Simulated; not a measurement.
**Errors in the atomisation enthalpy at 298 K**

10 molecules without hydrogen; the atomisation enthalpy at 298 K in kJ/mol, computed less measured. Shapes, held fixed at every level: PBE0-D4/def2-TZVP. Thermal terms are harmonic and unscaled (PBE0-D4/def2-TZVP); the spin-orbit lowering of the free atoms is taken from their spectra. Programs: an electronic-structure code. Measured values: Active Thermochemical Tables, CRC Handbook of Chemistry and Physics, NIST-JANAF tables.

Levels: A = HF/def2-SVP; B = BHLYP-D4/def2-TZVPP; C = wB97M-V/def2-TZVPP.

```json
{"molecule": "N2O (nitrous oxide)", "from tabulated heats": "1112", "A": "-774", "B": "-153", "C": "+5"}
{"molecule": "AsF3 (SMILES F[As](F)F)", "from tabulated heats": "1326", "A": "-598", "B": "-103", "C": "+21"}
{"molecule": "BCl2F (dichlorofluoroborane)", "from tabulated heats": "1537", "A": "-350", "B": "-74", "C": "+15"}
{"molecule": "SbBr3 (antimony bromide)", "from tabulated heats": "792", "A": "-418", "B": "-50", "C": "-27"}
{"molecule": "CBr2F2 (dibromodifluoromethane)", "from tabulated heats": "1484", "A": "-631", "B": "-147", "C": "-7"}
{"molecule": "CBrF3 (bromofluoroform)", "from tabulated heats": "1719", "A": "-642", "B": "-153", "C": "+4"}
{"molecule": "GeCl4 (germanium tetrachloride)", "from tabulated heats": "1353", "A": "-422", "B": "-62", "C": "+24"}
{"molecule": "SO2F2 (sulfuryl fluoride)", "from tabulated heats": "1693", "A": "-1110", "B": "-227", "C": "-2"}
{"molecule": "Si(SiF3)F3 (hexafluorodisilane)", "from tabulated heats": "3760", "A": "-1180", "B": "-258", "C": "-65"}
{"molecule": "C4F8 (octafluorocyclobutane)", "from tabulated heats": "5045", "A": "-1705", "B": "-373", "C": "+52"}
```

Problem. Sum up the errors.

Solution. 
```tsv
level	kind	mean error	mean absolute error	worst case
HF/def2-SVP	Hartree–Fock	-783.0	783.0	C4F8
BHLYP-D4/def2-TZVPP	global hybrid	-160.0	160.0	C4F8
wB97M-V/def2-TZVPP	range-separated hybrid	+2.0	22.2	Si(SiF3)F3
```

On this set wB97M-V/def2-TZVPP has the smallest mean absolute error and HF/def2-SVP the largest. HF/def2-SVP is too low in 10 of 10; BHLYP-D4/def2-TZVPP is too low in 10 of 10. The heats of SbBr3, GeCl4, Si(SiF3)F3, C4F8 come from older tables and can be uncertain by 10 kJ/mol or more. The molecules' own spin-orbit binding is left out, so errors for heavy halides read too negative. The tabulated values of AsF3, BCl2F, SO2F2 are in doubt (older tables, estimates, or at odds with other calculations) and kept here. Over the 7 molecules whose values aren't doubted the mean absolute errors are A 824.6; B 170.9; C 26.3. For BHLYP-D4/def2-TZVPP the error grows with the size of the molecule. Hartree–Fock lacks correlation and underbinds. For atoms past krypton def2 sets carry core potentials with scalar relativity. Relativity is left out for As, Br, Ge. The set is small.

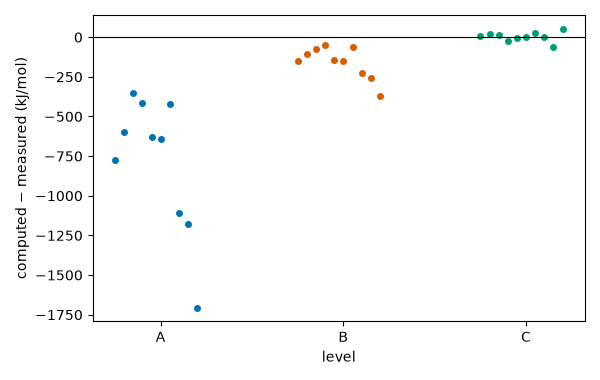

Errors of each level, one point a molecule.

Cost: 40 timed runs behind this (inputs of 3 to 12 atoms) took 0.4 to 86 s of wall time each (median 4.3 s), on 2 to 4 threads of various AMD EPYC, Arm Neoverse and Intel Xeon processors (where recorded), plus one NVIDIA H100 GPU for 6 of the runs. Of these: BHLYP-D4/def2-TZVPP single point (10 runs), 0.4 to 10 s each on 2 to 4 threads, plus one NVIDIA H100 GPU for one of the runs; wB97M-V/def2-TZVPP single point (10 runs), 1.4 to 18 s each on 2 to 4 threads, plus one NVIDIA H100 GPU for one of the runs; PBE0-D4/def2-TZVP vibrational analysis (10 runs), 8 to 86 s each on 2 to 4 threads, plus one NVIDIA H100 GPU for 2 of the runs. Launch command of the longest: `dft run in.yaml --threads 4 --pin off --events-out ev --progress --plain --max-ram 66560MiB --backend cuda --devices 0, --max-vram 37GiB`. The times give a sense of scale, and aren't a controlled comparison. Some hosts and some GPUs were shared, so the times are rough. The program was a development build.
